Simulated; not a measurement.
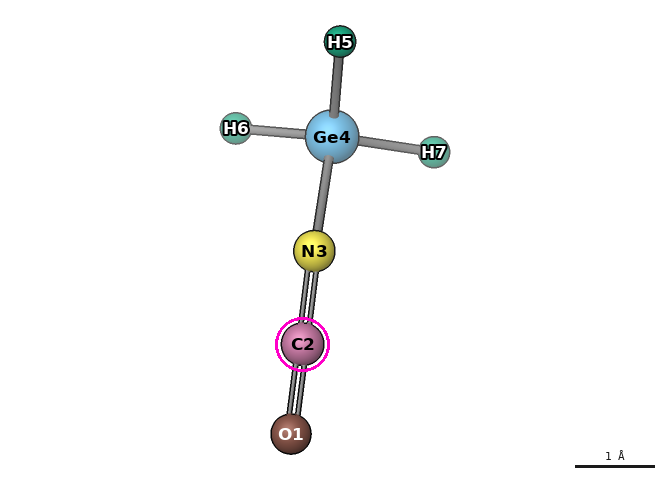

Orthographic view. Atoms fade into the background with distance from the viewer. The geometry was computed by an optimisation with PBE-D4/def2-SVP. No frequency run is at hand to confirm it as a minimum.

> Which atoms are bonded to the circled atom?

The circled atom is C2; it is bonded to O1, N3.

> Of Ge4 and H5, which is nearer the viewer?

H5; the bond to Ge4 points away from the viewer, so it looks shorter than its 1.54 Å.

> Which two atoms are farthest apart in space?

O1 and H5, 5.09 Å.

> What is the shortest path along bonds from the circled atom to H5?

C2–N3–Ge4–H5, 3 bonds; through space the two are 3.92 Å apart.

Cost: the calculation behind this (7 atoms in its input) took 12 s (wall time) on 2 threads of AMD EPYC 7R13. The host was shared, and the program was a development build.
